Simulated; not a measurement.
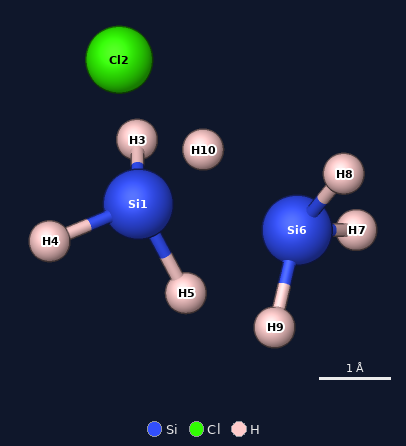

The structure as given in the input (ball-and-stick view, seen at a tilt; atoms are numbered from 1 in the order of the input).

# Molecular dynamics of Si2H7Cl (part 1 of 5)

Si2H7Cl, computed with RKS PBE-D4/def2-SVP.

It belongs to a series of runs on one base structure; here: dynamics from the highest image of the converged band. Figures and captions count atoms from 1; the log counts them from 0 in places.

Input file
```yaml
crystal:
  periodic: [false, false, false]
  atoms:
    - { symbol: Si, position_ang: [-0.188762, 0.154396, 0.032924] }
    - { symbol: Cl, position_ang: [0.535881, 0.504482, 2.445772] }
    - { symbol: H, position_ang: [0.751594, -1.005485, -0.021656] }
    - { symbol: H, position_ang: [0.268775, 1.550214, -0.241395] }
    - { symbol: H, position_ang: [-1.158908, -0.126353, -1.119733] }
    - { symbol: Si, position_ang: [-2.571233, -0.237174, 0.995329] }
    - { symbol: H, position_ang: [-2.743436, -1.599026, 0.393693] }
    - { symbol: H, position_ang: [-3.06712, -0.222242, 2.417319] }
    - { symbol: H, position_ang: [-3.233657, 0.844063, 0.196354] }
    - { symbol: H, position_ang: [-0.959534, 0.137124, 1.595693] }
basis:
  gaussian: { orbitals: def2-SVP }
hamiltonian:
  xc: pbe
  dispersion: d4
md:
  timestep: 0.5
  n_steps: 200
  ensemble: nve
  temperature: 100.0
  initial_velocities: maxwell_boltzmann
  seed: 7662
```

Hardware: 2 threads of Intel Xeon @ 2.90GHz (Ice Lake), 12 GiB of memory available, shared host.

Launch command:
```bash
dft run input.yaml --threads 2 --pin off --max-ram 3072MiB --backend cpu --events-out ev --progress --plain --runs-dir out
```

Output
```
Engine: dft, x86_64-unknown-linux-gnu
Functional definition: PBE
  parameter kappa = 0.804
  parameter beta = 0.06672455060314922
  exchange = pbe_x(kappa = kappa, mu = beta*pi^2/3)
  correlation = pbe_c(beta = beta)
993 factors; their error is unknown
mean field evaluation 1: about -28366.3082 eV, gradient 1.6e1 eV
mean field evaluation 2: about -28366.4165 eV, gradient 1.7e1 eV
mean field evaluation 4: about -28367.2671 eV, gradient 9.8e-1 eV
mean field evaluation 8: about -28367.1905 eV, gradient 1.5e-1 eV
mean field evaluation 16: about -28367.1906 eV, gradient 2.8e-5 eV
mean field -28367.19059266 eV, -1042.4750263077 hartree, gradient 2.8e-5 eV, S^2 0.000000; 0 other end points of the search recorded, 0 dependent functions left out
the calculation of the forces begins
reference -28367.19062728 eV, -1042.4750275801 hartree; 26, 26 occupied and 63, 63 virtual orbitals, 993 factors
md step     0: t =     0.00 fs  T =   100.0 K  F+E_penalty+E_count = -28367.41194534 eV  E_kin = 0.103408 eV  conserved = -28367.30853734 eV  (24 SCF iters)
these checks for a lower state are left out or cut short: starts, cluster_reference, orbital_swaps, neighbouring_geometries, increment
993 factors; their error is unknown
mean field -28367.18906489 eV, -1042.4749701633 hartree, gradient 1.0e-5 eV, S^2 0.000000; 0 other end points of the search recorded, 0 dependent functions left out
the calculation of the forces begins
reference -28367.18909949 eV, -1042.4749714350 hartree; 26, 26 occupied and 63, 63 virtual orbitals, 993 factors
md step     1: t =     0.50 fs  T =    98.7 K  F+E_penalty+E_count = -28367.41058334 eV  E_kin = 0.102057 eV  conserved = -28367.30852642 eV  (28 SCF iters)
[... from here on the SCF iterations and repeated set-up lines of each step are left out, up to the last step ...]
md step     2: t =     1.00 fs  T =    95.0 K  F+E_penalty+E_count = -28367.40669431 eV  E_kin = 0.098200 eV  conserved = -28367.30849452 eV  (28 SCF iters)
md step     3: t =     1.50 fs  T =    89.3 K  F+E_penalty+E_count = -28367.40078304 eV  E_kin = 0.092336 eV  conserved = -28367.30844709 eV  (28 SCF iters)
md step     4: t =     2.00 fs  T =    82.4 K  F+E_penalty+E_count = -28367.39359888 eV  E_kin = 0.085207 eV  conserved = -28367.30839168 eV  (28 SCF iters)
md step     5: t =     2.50 fs  T =    75.1 K  F+E_penalty+E_count = -28367.38601709 eV  E_kin = 0.077680 eV  conserved = -28367.30833727 eV  (27 SCF iters)
md step     6: t =     3.00 fs  T =    68.3 K  F+E_penalty+E_count = -28367.37889695 eV  E_kin = 0.070604 eV  conserved = -28367.30829270 eV  (22 SCF iters)
md step     7: t =     3.50 fs  T =    62.5 K  F+E_penalty+E_count = -28367.37294261 eV  E_kin = 0.064678 eV  conserved = -28367.30826487 eV  (22 SCF iters)
md step     8: t =     4.00 fs  T =    58.3 K  F+E_penalty+E_count = -28367.36859355 eV  E_kin = 0.060336 eV  conserved = -28367.30825769 eV  (22 SCF iters)
md step     9: t =     4.50 fs  T =    55.8 K  F+E_penalty+E_count = -28367.36596499 eV  E_kin = 0.057694 eV  conserved = -28367.30827074 eV  (22 SCF iters)
md step    10: t =     5.00 fs  T =    54.7 K  F+E_penalty+E_count = -28367.36485163 eV  E_kin = 0.056551 eV  conserved = -28367.30830021 eV  (22 SCF iters)
md step    11: t =     5.50 fs  T =    54.6 K  F+E_penalty+E_count = -28367.36478956 eV  E_kin = 0.056450 eV  conserved = -28367.30833914 eV  (22 SCF iters)
md step    12: t =     6.00 fs  T =    54.9 K  F+E_penalty+E_count = -28367.36516386 eV  E_kin = 0.056784 eV  conserved = -28367.30837940 eV  (22 SCF iters)
md step    13: t =     6.50 fs  T =    55.0 K  F+E_penalty+E_count = -28367.36533697 eV  E_kin = 0.056924 eV  conserved = -28367.30841308 eV  (28 SCF iters)
md step    14: t =     7.00 fs  T =    54.5 K  F+E_penalty+E_count = -28367.36477327 eV  E_kin = 0.056339 eV  conserved = -28367.30843400 eV  (28 SCF iters)
md step    15: t =     7.50 fs  T =    52.9 K  F+E_penalty+E_count = -28367.36313809 eV  E_kin = 0.054700 eV  conserved = -28367.30843849 eV  (28 SCF iters)
md step    16: t =     8.00 fs  T =    50.2 K  F+E_penalty+E_count = -28367.36035673 eV  E_kin = 0.051931 eV  conserved = -28367.30842579 eV  (28 SCF iters)
md step    17: t =     8.50 fs  T =    46.6 K  F+E_penalty+E_count = -28367.35662790 eV  E_kin = 0.048230 eV  conserved = -28367.30839815 eV  (28 SCF iters)
md step    18: t =     9.00 fs  T =    42.6 K  F+E_penalty+E_count = -28367.35239234 eV  E_kin = 0.044032 eV  conserved = -28367.30836060 eV  (25 SCF iters)
md step    19: t =     9.50 fs  T =    38.6 K  F+E_penalty+E_count = -28367.34826047 eV  E_kin = 0.039943 eV  conserved = -28367.30831728 eV  (27 SCF iters)
md step    20: t =    10.00 fs  T =    35.4 K  F+E_penalty+E_count = -28367.34492098 eV  E_kin = 0.036645 eV  conserved = -28367.30827623 eV  (22 SCF iters)
md step    21: t =    10.50 fs  T =    33.6 K  F+E_penalty+E_count = -28367.34302601 eV  E_kin = 0.034782 eV  conserved = -28367.30824402 eV  (22 SCF iters)
md step    22: t =    11.00 fs  T =    33.7 K  F+E_penalty+E_count = -28367.34308446 eV  E_kin = 0.034858 eV  conserved = -28367.30822688 eV  (22 SCF iters)
md step    23: t =    11.50 fs  T =    35.9 K  F+E_penalty+E_count = -28367.34536994 eV  E_kin = 0.037142 eV  conserved = -28367.30822819 eV  (21 SCF iters)
md step    24: t =    12.00 fs  T =    40.2 K  F+E_penalty+E_count = -28367.34986448 eV  E_kin = 0.041615 eV  conserved = -28367.30824908 eV  (21 SCF iters)
md step    25: t =    12.50 fs  T =    46.4 K  F+E_penalty+E_count = -28367.35624388 eV  E_kin = 0.047957 eV  conserved = -28367.30828687 eV  (27 SCF iters)
md step    26: t =    13.00 fs  T =    53.7 K  F+E_penalty+E_count = -28367.36391435 eV  E_kin = 0.055578 eV  conserved = -28367.30833679 eV  (27 SCF iters)
md step    27: t =    13.50 fs  T =    61.6 K  F+E_penalty+E_count = -28367.37209078 eV  E_kin = 0.063700 eV  conserved = -28367.30839117 eV  (27 SCF iters)
md step    28: t =    14.00 fs  T =    69.1 K  F+E_penalty+E_count = -28367.37991187 eV  E_kin = 0.071469 eV  conserved = -28367.30844258 eV  (28 SCF iters)
md step    29: t =    14.50 fs  T =    75.5 K  F+E_penalty+E_count = -28367.38656633 eV  E_kin = 0.078083 eV  conserved = -28367.30848293 eV  (27 SCF iters)
md step    30: t =    15.00 fs  T =    80.2 K  F+E_penalty+E_count = -28367.39141794 eV  E_kin = 0.082911 eV  conserved = -28367.30850673 eV  (28 SCF iters)
md step    31: t =    15.50 fs  T =    82.8 K  F+E_penalty+E_count = -28367.39410157 eV  E_kin = 0.085591 eV  conserved = -28367.30851066 eV  (27 SCF iters)
md step    32: t =    16.00 fs  T =    83.2 K  F+E_penalty+E_count = -28367.39457740 eV  E_kin = 0.086084 eV  conserved = -28367.30849303 eV  (28 SCF iters)
md step    33: t =    16.50 fs  T =    81.9 K  F+E_penalty+E_count = -28367.39313742 eV  E_kin = 0.084680 eV  conserved = -28367.30845781 eV  (28 SCF iters)
md step    34: t =    17.00 fs  T =    79.2 K  F+E_penalty+E_count = -28367.39035082 eV  E_kin = 0.081940 eV  conserved = -28367.30841123 eV  (28 SCF iters)
md step    35: t =    17.50 fs  T =    76.0 K  F+E_penalty+E_count = -28367.38696571 eV  E_kin = 0.078604 eV  conserved = -28367.30836146 eV  (28 SCF iters)
md step    36: t =    18.00 fs  T =    73.0 K  F+E_penalty+E_count = -28367.38378003 eV  E_kin = 0.075463 eV  conserved = -28367.30831712 eV  (28 SCF iters)
md step    37: t =    18.50 fs  T =    70.8 K  F+E_penalty+E_count = -28367.38150595 eV  E_kin = 0.073220 eV  conserved = -28367.30828553 eV  (27 SCF iters)
md step    38: t =    19.00 fs  T =    70.0 K  F+E_penalty+E_count = -28367.38065416 eV  E_kin = 0.072383 eV  conserved = -28367.30827135 eV  (25 SCF iters)
md step    39: t =    19.50 fs  T =    70.8 K  F+E_penalty+E_count = -28367.38146045 eV  E_kin = 0.073185 eV  conserved = -28367.30827564 eV  (28 SCF iters)
md step    40: t =    20.00 fs  T =    73.1 K  F+E_penalty+E_count = -28367.38386819 eV  E_kin = 0.075572 eV  conserved = -28367.30829581 eV  (28 SCF iters)
md step    41: t =    20.50 fs  T =    76.6 K  F+E_penalty+E_count = -28367.38756758 eV  E_kin = 0.079241 eV  conserved = -28367.30832658 eV  (27 SCF iters)
md step    42: t =    21.00 fs  T =    81.0 K  F+E_penalty+E_count = -28367.39207940 eV  E_kin = 0.083718 eV  conserved = -28367.30836097 eV  (28 SCF iters)
md step    43: t =    21.50 fs  T =    85.6 K  F+E_penalty+E_count = -28367.39686426 eV  E_kin = 0.088472 eV  conserved = -28367.30839194 eV  (28 SCF iters)
md step    44: t =    22.00 fs  T =    90.0 K  F+E_penalty+E_count = -28367.40143397 eV  E_kin = 0.093020 eV  conserved = -28367.30841391 eV  (28 SCF iters)
md step    45: t =    22.50 fs  T =    93.8 K  F+E_penalty+E_count = -28367.40544379 eV  E_kin = 0.097021 eV  conserved = -28367.30842260 eV  (28 SCF iters)
md step    46: t =    23.00 fs  T =    97.0 K  F+E_penalty+E_count = -28367.40875538 eV  E_kin = 0.100339 eV  conserved = -28367.30841684 eV  (29 SCF iters)
md step    47: t =    23.50 fs  T =    99.7 K  F+E_penalty+E_count = -28367.41145960 eV  E_kin = 0.103062 eV  conserved = -28367.30839760 eV  (29 SCF iters)
md step    48: t =    24.00 fs  T =   102.0 K  F+E_penalty+E_count = -28367.41386304 eV  E_kin = 0.105495 eV  conserved = -28367.30836829 eV  (29 SCF iters)
md step    49: t =    24.50 fs  T =   104.5 K  F+E_penalty+E_count = -28367.41643956 eV  E_kin = 0.108107 eV  conserved = -28367.30833303 eV  (29 SCF iters)
md step    50: t =    25.00 fs  T =   107.8 K  F+E_penalty+E_count = -28367.41975807 eV  E_kin = 0.111461 eV  conserved = -28367.30829689 eV  (23 SCF iters)
md step    51: t =    25.50 fs  T =   112.3 K  F+E_penalty+E_count = -28367.42439426 eV  E_kin = 0.116128 eV  conserved = -28367.30826597 eV  (22 SCF iters)
md step    52: t =    26.00 fs  T =   118.6 K  F+E_penalty+E_count = -28367.43083606 eV  E_kin = 0.122590 eV  conserved = -28367.30824585 eV  (22 SCF iters)
md step    53: t =    26.50 fs  T =   126.8 K  F+E_penalty+E_count = -28367.43939863 eV  E_kin = 0.131158 eV  conserved = -28367.30824079 eV  (22 SCF iters)
md step    54: t =    27.00 fs  T =   137.2 K  F+E_penalty+E_count = -28367.45016116 eV  E_kin = 0.141909 eV  conserved = -28367.30825231 eV  (23 SCF iters)
md step    55: t =    27.50 fs  T =   149.6 K  F+E_penalty+E_count = -28367.46294030 eV  E_kin = 0.154661 eV  conserved = -28367.30827944 eV  (28 SCF iters)
md step    56: t =    28.00 fs  T =   163.4 K  F+E_penalty+E_count = -28367.47730560 eV  E_kin = 0.168987 eV  conserved = -28367.30831855 eV  (28 SCF iters)
md step    57: t =    28.50 fs  T =   178.2 K  F+E_penalty+E_count = -28367.49263907 eV  E_kin = 0.184275 eV  conserved = -28367.30836360 eV  (25 SCF iters)
md step    58: t =    29.00 fs  T =   193.2 K  F+E_penalty+E_count = -28367.50823059 eV  E_kin = 0.199824 eV  conserved = -28367.30840639 eV  (28 SCF iters)
md step    59: t =    29.50 fs  T =   207.9 K  F+E_penalty+E_count = -28367.52339703 eV  E_kin = 0.214958 eV  conserved = -28367.30843944 eV  (28 SCF iters)
md step    60: t =    30.00 fs  T =   221.6 K  F+E_penalty+E_count = -28367.53760198 eV  E_kin = 0.229144 eV  conserved = -28367.30845814 eV  (28 SCF iters)
md step    61: t =    30.50 fs  T =   234.1 K  F+E_penalty+E_count = -28367.55054999 eV  E_kin = 0.242093 eV  conserved = -28367.30845738 eV  (27 SCF iters)
md step    62: t =    31.00 fs  T =   245.4 K  F+E_penalty+E_count = -28367.56225125 eV  E_kin = 0.253814 eV  conserved = -28367.30843744 eV  (27 SCF iters)
md step    63: t =    31.50 fs  T =   255.9 K  F+E_penalty+E_count = -28367.57302581 eV  E_kin = 0.264625 eV  conserved = -28367.30840042 eV  (28 SCF iters)
md step    64: t =    32.00 fs  T =   266.0 K  F+E_penalty+E_count = -28367.58345822 eV  E_kin = 0.275105 eV  conserved = -28367.30835298 eV  (27 SCF iters)
md step    65: t =    32.50 fs  T =   276.6 K  F+E_penalty+E_count = -28367.59429639 eV  E_kin = 0.285993 eV  conserved = -28367.30830377 eV  (27 SCF iters)
md step    66: t =    33.00 fs  T =   288.2 K  F+E_penalty+E_count = -28367.60631708 eV  E_kin = 0.298055 eV  conserved = -28367.30826200 eV  (28 SCF iters)
md step    67: t =    33.50 fs  T =   301.7 K  F+E_penalty+E_count = -28367.62018033 eV  E_kin = 0.311944 eV  conserved = -28367.30823587 eV  (26 SCF iters)
md step    68: t =    34.00 fs  T =   317.3 K  F+E_penalty+E_count = -28367.63630103 eV  E_kin = 0.328070 eV  conserved = -28367.30823106 eV  (28 SCF iters)
md step    69: t =    34.50 fs  T =   335.1 K  F+E_penalty+E_count = -28367.65476319 eV  E_kin = 0.346514 eV  conserved = -28367.30824871 eV  (27 SCF iters)
md step    70: t =    35.00 fs  T =   354.9 K  F+E_penalty+E_count = -28367.67529907 eV  E_kin = 0.367012 eV  conserved = -28367.30828666 eV  (28 SCF iters)
md step    71: t =    35.50 fs  T =   376.2 K  F+E_penalty+E_count = -28367.69733250 eV  E_kin = 0.388995 eV  conserved = -28367.30833764 eV  (27 SCF iters, 3 dispersion substeps)
md step    72: t =    36.00 fs  T =   398.1 K  F+E_penalty+E_count = -28367.72008614 eV  E_kin = 0.411694 eV  conserved = -28367.30839212 eV  (27 SCF iters, 3 dispersion substeps)
md step    73: t =    36.50 fs  T =   420.0 K  F+E_penalty+E_count = -28367.74272725 eV  E_kin = 0.434287 eV  conserved = -28367.30844024 eV  (27 SCF iters, 3 dispersion substeps)
md step    74: t =    37.00 fs  T =   441.0 K  F+E_penalty+E_count = -28367.76452420 eV  E_kin = 0.456052 eV  conserved = -28367.30847264 eV  (28 SCF iters, 3 dispersion substeps)
md step    75: t =    37.50 fs  T =   460.8 K  F+E_penalty+E_count = -28367.78498898 eV  E_kin = 0.476505 eV  conserved = -28367.30848373 eV  (27 SCF iters, 3 dispersion substeps)
md step    76: t =    38.00 fs  T =   479.2 K  F+E_penalty+E_count = -28367.80397311 eV  E_kin = 0.495502 eV  conserved = -28367.30847086 eV  (25 SCF iters, 3 dispersion substeps)
md step    77: t =    38.50 fs  T =   496.4 K  F+E_penalty+E_count = -28367.82170633 eV  E_kin = 0.513270 eV  conserved = -28367.30843627 eV  (27 SCF iters, 3 dispersion substeps)
md step    78: t =    39.00 fs  T =   512.9 K  F+E_penalty+E_count = -28367.83876379 eV  E_kin = 0.530379 eV  conserved = -28367.30838529 eV  (27 SCF iters, 3 dispersion substeps)
md step    79: t =    39.50 fs  T =   529.6 K  F+E_penalty+E_count = -28367.85597202 eV  E_kin = 0.547645 eV  conserved = -28367.30832673 eV  (27 SCF iters, 3 dispersion substeps)
md step    80: t =    40.00 fs  T =   547.3 K  F+E_penalty+E_count = -28367.87426579 eV  E_kin = 0.565994 eV  conserved = -28367.30827174 eV  (27 SCF iters, 3 dispersion substeps)
md step    81: t =    40.50 fs  T =   567.0 K  F+E_penalty+E_count = -28367.89452155 eV  E_kin = 0.586291 eV  conserved = -28367.30823012 eV  (27 SCF iters, 3 dispersion substeps)
md step    82: t =    41.00 fs  T =   589.1 K  F+E_penalty+E_count = -28367.91740323 eV  E_kin = 0.609194 eV  conserved = -28367.30820898 eV  (27 SCF iters, 3 dispersion substeps)
md step    83: t =    41.50 fs  T =   614.1 K  F+E_penalty+E_count = -28367.94324830 eV  E_kin = 0.635037 eV  conserved = -28367.30821168 eV  (27 SCF iters, 3 dispersion substeps)
md step    84: t =    42.00 fs  T =   641.9 K  F+E_penalty+E_count = -28367.97201482 eV  E_kin = 0.663777 eV  conserved = -28367.30823742 eV  (28 SCF iters, 3 dispersion substeps)
md step    85: t =    42.50 fs  T =   672.1 K  F+E_penalty+E_count = -28368.00329681 eV  E_kin = 0.695016 eV  conserved = -28367.30828122 eV  (27 SCF iters, 3 dispersion substeps)
md step    86: t =    43.00 fs  T =   704.1 K  F+E_penalty+E_count = -28368.03640238 eV  E_kin = 0.728067 eV  conserved = -28367.30833550 eV  (28 SCF iters, 3 dispersion substeps)
md step    87: t =    43.50 fs  T =   737.0 K  F+E_penalty+E_count = -28368.07047510 eV  E_kin = 0.762084 eV  conserved = -28367.30839117 eV  (27 SCF iters, 3 dispersion substeps)
md step    88: t =    44.00 fs  T =   770.0 K  F+E_penalty+E_count = -28368.10463695 eV  E_kin = 0.796197 eV  conserved = -28367.30843958 eV  (28 SCF iters, 3 dispersion substeps)
md step    89: t =    44.50 fs  T =   802.3 K  F+E_penalty+E_count = -28368.13812582 eV  E_kin = 0.829654 eV  conserved = -28367.30847200 eV  (28 SCF iters, 3 dispersion substeps)
md step    90: t =    45.00 fs  T =   833.5 K  F+E_penalty+E_count = -28368.17041748 eV  E_kin = 0.861931 eV  conserved = -28367.30848663 eV  (28 SCF iters, 3 dispersion substeps)
md step    91: t =    45.50 fs  T =   863.4 K  F+E_penalty+E_count = -28368.20129311 eV  E_kin = 0.892813 eV  conserved = -28367.30848033 eV  (28 SCF iters, 3 dispersion substeps)
md step    92: t =    46.00 fs  T =   892.0 K  F+E_penalty+E_count = -28368.23087252 eV  E_kin = 0.922417 eV  conserved = -28367.30845563 eV  (27 SCF iters, 3 dispersion substeps)
md step    93: t =    46.50 fs  T =   919.8 K  F+E_penalty+E_count = -28368.25958268 eV  E_kin = 0.951167 eV  conserved = -28367.30841597 eV  (28 SCF iters, 3 dispersion substeps)
md step    94: t =    47.00 fs  T =   947.4 K  F+E_penalty+E_count = -28368.28808304 eV  E_kin = 0.979714 eV  conserved = -28367.30836892 eV  (28 SCF iters, 3 dispersion substeps)
md step    95: t =    47.50 fs  T =   975.6 K  F+E_penalty+E_count = -28368.31714464 eV  E_kin = 1.008821 eV  conserved = -28367.30832401 eV  (24 SCF iters, 3 dispersion substeps)
md step    96: t =    48.00 fs  T =  1005.0 K  F+E_penalty+E_count = -28368.34750586 eV  E_kin = 1.039216 eV  conserved = -28367.30829016 eV  (27 SCF iters, 3 dispersion substeps)
md step    97: t =    48.50 fs  T =  1036.1 K  F+E_penalty+E_count = -28368.37973073 eV  E_kin = 1.071456 eV  conserved = -28367.30827491 eV  (28 SCF iters, 3 dispersion substeps)
md step    98: t =    49.00 fs  T =  1069.4 K  F+E_penalty+E_count = -28368.41409191 eV  E_kin = 1.105811 eV  conserved = -28367.30828094 eV  (28 SCF iters, 3 dispersion substeps)
md step    99: t =    49.50 fs  T =  1104.6 K  F+E_penalty+E_count = -28368.45051290 eV  E_kin = 1.142202 eV  conserved = -28367.30831052 eV  (27 SCF iters, 3 dispersion substeps)
md step   100: t =    50.00 fs  T =  1141.3 K  F+E_penalty+E_count = -28368.48856416 eV  E_kin = 1.180207 eV  conserved = -28367.30835745 eV  (27 SCF iters, 3 dispersion substeps)
md step   101: t =    50.50 fs  T =  1178.9 K  F+E_penalty+E_count = -28368.52754195 eV  E_kin = 1.219128 eV  conserved = -28367.30841361 eV  (28 SCF iters, 3 dispersion substeps)
md step   102: t =    51.00 fs  T =  1216.7 K  F+E_penalty+E_count = -28368.56659503 eV  E_kin = 1.258127 eV  conserved = -28367.30846842 eV  (28 SCF iters, 3 dispersion substeps)
md step   103: t =    51.50 fs  T =  1253.6 K  F+E_penalty+E_count = -28368.60488477 eV  E_kin = 1.296372 eV  conserved = -28367.30851320 eV  (28 SCF iters, 3 dispersion substeps)
md step   104: t =    52.00 fs  T =  1289.3 K  F+E_penalty+E_count = -28368.64173449 eV  E_kin = 1.333194 eV  conserved = -28367.30854006 eV  (28 SCF iters, 3 dispersion substeps)
md step   105: t =    52.50 fs  T =  1323.1 K  F+E_penalty+E_count = -28368.67674530 eV  E_kin = 1.368199 eV  conserved = -28367.30854612 eV  (28 SCF iters, 3 dispersion substeps)
md step   106: t =    53.00 fs  T =  1355.1 K  F+E_penalty+E_count = -28368.70984363 eV  E_kin = 1.401311 eV  conserved = -28367.30853265 eV  (28 SCF iters, 3 dispersion substeps)
md step   107: t =    53.50 fs  T =  1385.5 K  F+E_penalty+E_count = -28368.74125838 eV  E_kin = 1.432752 eV  conserved = -28367.30850674 eV  (27 SCF iters, 3 dispersion substeps)
md step   108: t =    54.00 fs  T =  1414.7 K  F+E_penalty+E_count = -28368.77142746 eV  E_kin = 1.462952 eV  conserved = -28367.30847541 eV  (28 SCF iters, 3 dispersion substeps)
md step   109: t =    54.50 fs  T =  1443.2 K  F+E_penalty+E_count = -28368.80087369 eV  E_kin = 1.492427 eV  conserved = -28367.30844706 eV  (26 SCF iters, 3 dispersion substeps)
md step   110: t =    55.00 fs  T =  1471.5 K  F+E_penalty+E_count = -28368.83007315 eV  E_kin = 1.521644 eV  conserved = -28367.30842866 eV  (28 SCF iters, 3 dispersion substeps)
```
